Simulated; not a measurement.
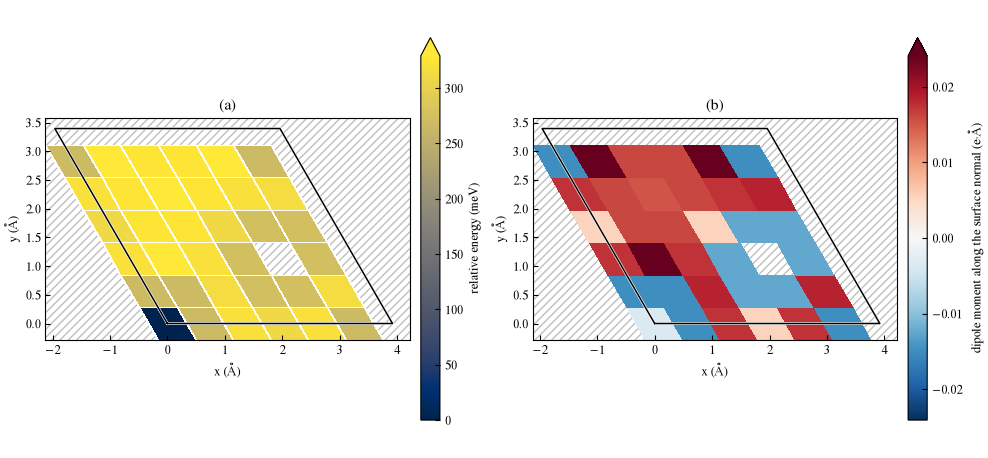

CO on a two-dimensional sheet of SiGe of the honeycomb type (2 atoms of substrate and one adsorbate in a 1 × 1 cell). 
- CO is moved over the surface cell; relaxed at each place: the height of the adsorbate's atoms; substrate rigid; the origin of the map has the adsorbate above Si1.
- Places are given modulo a cell vector. The map is drawn in real space over the plane of the surface.
- Grid: 6 × 6 points; 9 points were computed and 26 follow by symmetry. At 1 point there is no value.
- Energies are in meV, from the lowest grid point.
- The relaxed height changes by up to 1.8 Å between neighbouring points. With one adsorbate in each 1 × 1 cell, its nearest image is 3.9 Å away, so neighbouring adsorbates interact.
- All numbers below come from DFT PBE+D3(BJ), scalar-relativistic, plane waves, PAW. Settings: cutoff 420 eV, k-mesh 9×9×1, gaussian smearing 0.1 eV, no spin polarisation.

Panel (a) is the energy; panel (b) is the computed dipole moment along the surface normal, in e·Å.

In the figure: one coloured cell a grid point, the outline of one cell of the plane, one colour for all values above the top of the scale, hatched blanks where no value was computed.

**How does the dipole moment along the surface normal vary over the map, and what is it at the lowest grid point?**

It runs from −0.01 e·Å at (0/6, 1/6) of the cell vectors to 0.02 e·Å at a bridge site between Si and Ge, (1/6, 2/6) of the cell vectors. At the lowest grid point, the top site over a surface Si atom, (0/6, 0/6) of the cell vectors, it is 0.00 e·Å.

PAW datasets: the set soft_1.

Run time: the run behind this (4 atoms in its input) needed 18 min (wall time) on one thread of Arm Neoverse V2. Command: `dft run input.yaml --threads 1 --pin off --max-ram 3072MiB --backend cpu --events-out ev --progress --plain --runs-dir out`. The host was shared, and the program was a development build.
